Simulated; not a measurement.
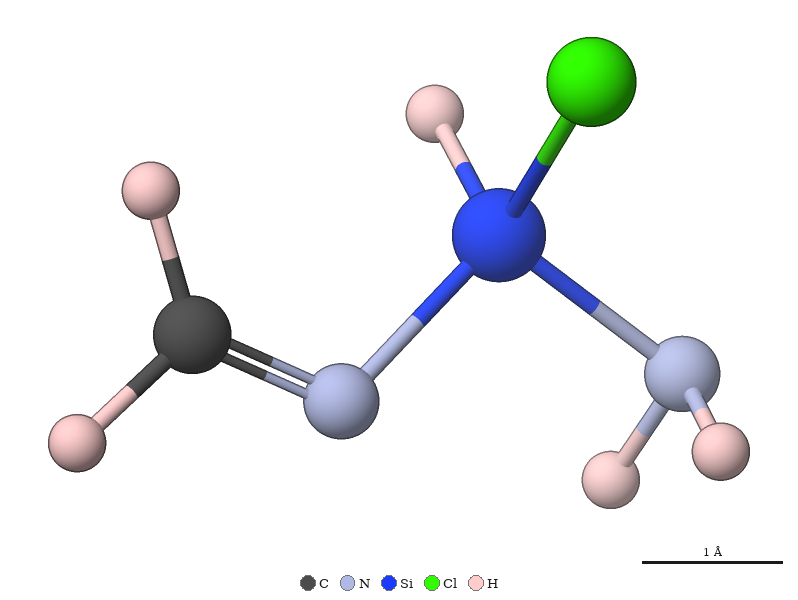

The structure as it stands in the input.

Input file:

```yaml
crystal:
  periodic: [false, false, false]
  atoms:
    - {symbol: C, position_ang: [-1.227000, 0.691400, -1.137500]}
    - {symbol: N, position_ang: [-0.702800, 0.586000, -0.008600]}
    - {symbol: Si, position_ang: [0.515800, -0.599400, 0.057200]}
    - {symbol: N, position_ang: [1.012800, -0.446000, 1.701600]}
    - {symbol: Cl, position_ang: [2.136800, -0.117500, -1.115200]}
    - {symbol: H, position_ang: [-2.078300, 1.502200, -1.250500]}
    - {symbol: H, position_ang: [-1.009800, 0.169400, -2.064000]}
    - {symbol: H, position_ang: [0.054700, -1.922500, -0.246400]}
    - {symbol: H, position_ang: [0.048800, -0.391200, 2.229100]}
    - {symbol: H, position_ang: [1.332100, 0.476400, 1.837300]}
basis:
  gaussian: {orbitals: def2-SVP}
hamiltonian: {xc: pbe, dispersion: d4}
relax: {f_tol: 0.03, max_steps: 200}
```

Command:

```sh
dft run in.yaml --threads 4 --pin off --events-out ev --progress --plain --max-ram 10444MiB
```

Output (its end):

```
1183 factors; their error is unknown
mean field -24476.91603991 eV, -899.5100734172 hartree, gradient 1.9e-5 eV, S^2 0.000000; 1 other end points of the search recorded, 0 dependent functions left out
the calculation of the forces begins
reference -24476.91607426 eV, -899.5100746793 hartree; 28, 28 occupied and 75, 75 virtual orbitals, 1183 factors
Total energy: -24477.16279428 eV, -899.5191414730 hartree
Atom 0 at    -1.285790     0.859602    -1.301649 Å, force     0.004149     0.000793    -0.007901 eV/Å
Atom 1 at    -1.093639     0.115424    -0.286996 Å, force    -0.007327     0.003239     0.002944 eV/Å
Atom 2 at     0.378775    -0.736684     0.159934 Å, force    -0.002538    -0.013777    -0.008348 eV/Å
Atom 3 at     1.008712    -0.283961     1.700939 Å, force     0.016964    -0.002982    -0.027293 eV/Å
Atom 4 at     1.893871    -0.337298    -1.238424 Å, force     0.002163     0.000945    -0.004018 eV/Å
Atom 5 at    -2.273012     1.354616    -1.460044 Å, force    -0.001191     0.002066     0.001380 eV/Å
Atom 6 at    -0.510118     1.067400    -2.083182 Å, force     0.001551    -0.005100     0.008919 eV/Å
Atom 7 at     0.037260    -2.191329     0.169434 Å, force     0.001852     0.009636     0.004749 eV/Å
Atom 8 at     0.477513    -0.532175     2.538883 Å, force    -0.012708    -0.005318     0.020800 eV/Å
Atom 9 at     1.449528     0.633205     1.804106 Å, force    -0.002916     0.010498     0.008768 eV/Å
Dipole moment:    -0.168510     0.259011     0.215611 e Å
```

A run of the calculation behind this (10 atoms in its input) took 16 s of wall time on 4 threads of Arm Neoverse V2. The host was shared with other jobs. The program was a development build.
